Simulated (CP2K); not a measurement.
**C3H6O2 (ethyl formate): PBE/6-31G(d) (spherical functions)**

Aim: the energy change on altering one bond length of C3H6O2 (ethyl formate) at PBE/6-31G* (spherical functions), from 2 runs. 

The results are computed with CP2K 2026.2.

1 further run of the same task is left out (set aside as unsound or not needed).

## Step 1: The molecule

The species is C3H6O2 (11 atoms), meant as a singlet with charge 0. As SMILES, `CCOC=O`. The shape is that of a PBE0-D4/def2-TZVP optimisation. This is one conformer, not always the lowest.

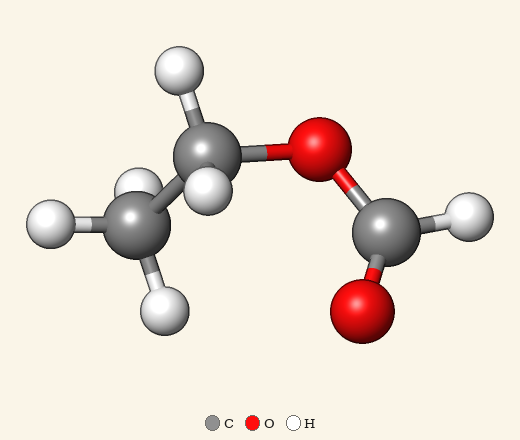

The structure, seen from a chosen angle (carbon grey, oxygen red, hydrogen white).

## Step 2: A single-point energy at PBE/6-31G(d) (spherical functions)

Input file calc.inp:

```
&GLOBAL
  PROJECT_NAME calc
  RUN_TYPE ENERGY
  PRINT_LEVEL MEDIUM
&END
&FORCE_EVAL
  METHOD Quickstep
  &DFT
    BASIS_SET_FILE_NAME ./6_31gs.basis
    POTENTIAL_FILE_NAME POTENTIAL
    CHARGE 0
    MULTIPLICITY 1
    &QS
      METHOD GAPW
      EPS_DEFAULT 1.0E-10
    &END
    &MGRID
      CUTOFF 280
      REL_CUTOFF 50
      NGRIDS 4
    &END
    &POISSON
      PERIODIC NONE
      POISSON_SOLVER MULTIPOLE
    &END
    &SCF
      SCF_GUESS ATOMIC
      EPS_SCF 1.0E-07
      MAX_SCF 150
      ADDED_MOS 5
      &DIAGONALIZATION
        ALGORITHM STANDARD
      &END
      &MIXING
        METHOD BROYDEN_MIXING
        ALPHA 0.3
        NBUFFER 8
      &END
    &END
    &XC
      &XC_FUNCTIONAL
        &GGA_X_PBE
        &END
        &GGA_C_PBE
        &END
      &END
    &END
    &PRINT
      &MOMENTS
        PERIODIC F
        REFERENCE COM
        MAX_MOMENT 1
      &END
      &MO ON
        ENERGIES T
        OCCUPATION_NUMBERS T
        NDIGITS 6
        &EACH
          QS_SCF 0
        &END
        ADD_LAST NUMERIC
      &END
      &LOWDIN ON
      &END
      &HIRSHFELD OFF
      &END
    &END
  &END
  &SUBSYS
    &CELL
      ABC [angstrom] 9.6 10.1 12
      PERIODIC NONE
    &END
    &COORD
      C     -0.299500    -0.524900     1.232400
      C      0.160800     0.664100     0.426200
      O     -0.490700     0.711500    -0.855000
      C      0.057300    -0.014800    -1.824100
      O      1.038300    -0.694200    -1.733000
      H      0.156600    -0.494600     2.224600
      H     -0.004700    -1.457900     0.750600
      H     -1.384300    -0.515300     1.354300
      H      1.240500     0.642300     0.270000
      H     -0.114700     1.603600     0.905800
      H     -0.534200     0.107100    -2.743600
    &END
    &TOPOLOGY
      &CENTER_COORDINATES
      &END
    &END
    &KIND C
      BASIS_SET 6-31Gs
      POTENTIAL ALL
      LEBEDEV_GRID 194
      RADIAL_GRID 100
    &END
    &KIND O
      BASIS_SET 6-31Gs
      POTENTIAL ALL
      LEBEDEV_GRID 194
      RADIAL_GRID 100
    &END
    &KIND H
      BASIS_SET 6-31Gs
      POTENTIAL ALL
      LEBEDEV_GRID 194
      RADIAL_GRID 100
    &END
  &END
&END
```

Started as:

```sh
$ OMP_NUM_THREADS=1 cp2k.psmp -i calc.inp -o calc.out
```

What it wrote:

```text
CP2K| version string:                                       CP2K version 2026.2
[...]
 GLOBAL| Method name                                                        CP2K
[...]
 GLOBAL| Run type                                                         ENERGY
[...]
 DFT| Spin restricted Kohn-Sham (RKS) calculation                            RKS
 DFT| Multiplicity                                                             1
[...]
 DFT| Charge                                                                   0
[...]
 FUNCTIONAL| GGA_X_PBE:
[...]
 FUNCTIONAL| GGA_C_PBE:
[...]
 QS| Method:                                                                GAPW
[...]
 QS| Density cutoff [a.u.]:                                                140.0
[...]
 QS| Relative density cutoff [a.u.]:                                        25.0
[...]
                             - Atoms:                                         11
[...]
                             - Spherical basis functions:                     82
[...]
 Number of electrons:                                                         40
[...]
     1 NoMix/Diag. 0.30E+00    1.0     0.57963087      -268.8608702148 -2.69E+02
[...]
    30 Broy./Diag. 0.30E+00    1.2     0.00000007      -268.0551614058 -1.62E-06
  *** SCF run converged in    30 steps ***
[...]
  Overlap energy of the core charge distribution:               0.00000775204636
  Self energy of the core charge distribution:               -241.62132406610706
  Core Hamiltonian energy:                                    -31.63124446015579
  Hartree energy:                                              80.29116480720020
  Exchange-correlation energy:                                -14.95233175365498
[...]
                     Mulliken Population Analysis
 #  Atom  Element  Kind  Atomic population                           Net charge
       1     C        1          6.507955                             -0.507955
       2     C        1          6.101276                             -0.101276
       3     O        2          8.351139                             -0.351139
       4     C        1          5.692518                              0.307482
       5     O        2          8.364393                             -0.364393
       6     H        3          0.830514                              0.169486
       7     H        3          0.808618                              0.191382
       8     H        3          0.824955                              0.175045
       9     H        3          0.818970                              0.181030
      10     H        3          0.831594                              0.168406
      11     H        3          0.868070                              0.131930
 # Total charge                             40.000000                 -0.000000
[...]
  Dipole moment [Debye]
    X= -0.1008070E+01 Y=  0.9158570E+00 Z=  0.1272236E+01  Total=      1.8637553
 ENERGY| Total FORCE_EVAL ( QS ) energy [hartree]           -268.055161405823412
[...]
```

It took 38 s on 1 thread of Arm Neoverse V1, shared host; peak memory 1.1 GiB.

## Step 3: The distorted shape, same level

Input file molecule.xyz:

```xyz
11

C     -0.463918    -0.306986     1.523162
C     -0.003618     0.882014     0.716962
O     -0.655118     0.929414    -0.564238
C      0.057300    -0.014800    -1.824100
O      1.038300    -0.694200    -1.733000
H     -0.007818    -0.276686     2.515362
H     -0.169118    -1.239986     1.041362
H     -1.548718    -0.297386     1.645062
H      1.076082     0.860214     0.560762
H     -0.279118     1.821514     1.196562
H     -0.534200     0.107100    -2.743600
```

Input file calc.inp:

```
&GLOBAL
  PROJECT calc
  RUN_TYPE ENERGY
  PRINT_LEVEL MEDIUM
&END GLOBAL
&FORCE_EVAL
  METHOD QS
  &DFT
    BASIS_SET_FILE_NAME ./6_31gs.basis
    POTENTIAL_FILE_NAME POTENTIAL
    CHARGE 0
    MULTIPLICITY 1
    &QS
      METHOD GAPW
      EPS_DEFAULT 1.0E-10
    &END QS
    # plane-wave cutoff in Ry
    &MGRID
      CUTOFF 280
      REL_CUTOFF 50
      NGRIDS 4
    &END MGRID
    # isolated system
    &POISSON
      PERIODIC NONE
      POISSON_SOLVER MULTIPOLE
    &END POISSON
    &SCF
      SCF_GUESS ATOMIC
      EPS_SCF 1.0E-06
      MAX_SCF 40
      &OT ON
        MINIMIZER DIIS
        PRECONDITIONER FULL_ALL
      &END OT
      &OUTER_SCF
        EPS_SCF 1.0E-06
        MAX_SCF 8
      &END OUTER_SCF
    &END SCF
    # exchange and correlation
    &XC
      &XC_FUNCTIONAL
        &GGA_X_PBE
        &END GGA_X_PBE
        &GGA_C_PBE
        &END GGA_C_PBE
      &END XC_FUNCTIONAL
    &END XC
    &PRINT
      &MOMENTS
        PERIODIC F
        REFERENCE COM
        MAX_MOMENT 1
      &END MOMENTS
      &MO_CUBES
        NLUMO 5
        NHOMO -1
        WRITE_CUBE F
      &END MO_CUBES
      &LOWDIN ON
      &END LOWDIN
      &HIRSHFELD OFF
      &END HIRSHFELD
    &END PRINT
  &END DFT
  &SUBSYS
    # box in angstrom
    &CELL
      ABC [angstrom] 9.6 10.1 12.3
      PERIODIC NONE
    &END CELL
    &TOPOLOGY
      COORD_FILE_NAME molecule.xyz
      COORD_FILE_FORMAT XYZ
      &CENTER_COORDINATES
      &END CENTER_COORDINATES
    &END TOPOLOGY
    &KIND C
      BASIS_SET 6-31Gs
      POTENTIAL ALL
      LEBEDEV_GRID 194
      RADIAL_GRID 100
    &END KIND
    &KIND O
      BASIS_SET 6-31Gs
      POTENTIAL ALL
      LEBEDEV_GRID 194
      RADIAL_GRID 100
    &END KIND
    &KIND H
      BASIS_SET 6-31Gs
      POTENTIAL ALL
      LEBEDEV_GRID 194
      RADIAL_GRID 100
    &END KIND
  &END SUBSYS
&END FORCE_EVAL
```

Started as:

```sh
$ OMP_NUM_THREADS=1 cp2k.psmp -i calc.inp -o calc.out
```

What it wrote, cut to the lines that bear on the results:

```text
CP2K| version string:                                       CP2K version 2026.2
[...]
 GLOBAL| Method name                                                        CP2K
[...]
 GLOBAL| Run type                                                         ENERGY
[...]
 DFT| Spin restricted Kohn-Sham (RKS) calculation                            RKS
 DFT| Multiplicity                                                             1
[...]
 DFT| Charge                                                                   0
[...]
 FUNCTIONAL| GGA_X_PBE:
[...]
 FUNCTIONAL| GGA_C_PBE:
[...]
 QS| Method:                                                                GAPW
[...]
 QS| Density cutoff [a.u.]:                                                140.0
[...]
 QS| Relative density cutoff [a.u.]:                                        25.0
[...]
                             - Atoms:                                         11
[...]
                             - Spherical basis functions:                     82
[...]
 Number of electrons:                                                         40
[...]
     1 OT DIIS     0.15E+00    1.1     0.38408866      -247.0882376710 -2.47E+02
[...]
     7 OT DIIS     0.15E+00    1.0     0.00000052      -268.0110795164 -1.95E-09
  *** SCF run converged in     7 steps ***
[...]
  Overlap energy of the core charge distribution:               0.00000766979396
  Self energy of the core charge distribution:               -241.62132406610706
  Core Hamiltonian energy:                                    -32.15355597148824
  Hartree energy:                                              80.76515753840172
  Exchange-correlation energy:                                -14.79985615617232
[...]
                     Mulliken Population Analysis
 #  Atom  Element  Kind  Atomic population                           Net charge
       1     C        1          6.496710                             -0.496710
       2     C        1          6.063046                             -0.063046
       3     O        2          8.451511                             -0.451511
       4     C        1          5.725903                              0.274097
       5     O        2          8.268883                             -0.268883
[...]
  Dipole moment [Debye]
    X= -0.3659971E+00 Y=  0.1149886E+00 Z= -0.1368726E+00  Total=      0.4073210
[...]
 HOMO - LUMO gap [eV] :    4.067910
 ENERGY| Total FORCE_EVAL ( QS ) energy [hartree]           -268.011079516433597
[...]
```

Wall time 52 s (1 thread of Arm Neoverse V1, shared host); peak memory 0.64 GiB.

## Step 4: Outcome

Level: PBE/6-31G* (spherical functions).

| quantity | value |
| --- | --- |
| first shape: total energy | -268.05516 Eh |
| first shape: dipole moment | 1.86 D |
| first shape: HOMO energy | -6.17 eV |
| first shape: LUMO energy | -0.54 eV |
| first shape: HOMO–LUMO gap | 5.62 eV |
| distorted shape: total energy | -268.01108 Eh |
| distorted shape: dipole moment | 0.41 D |
| distorted shape: HOMO energy | -5.97 eV |
| distorted shape: LUMO energy | -1.90 eV |
| distorted shape: HOMO–LUMO gap | 4.07 eV |
| energy change with the O3–C4 bond stretched from 1.329 to 1.728 Å | 1.200 eV |

With the O3–C4 bond stretched from 1.329 to 1.728 Å the energy rises by 1.20 eV (116 kJ/mol). The first shape isn't relaxed at this level, so the change isn't measured from a minimum.
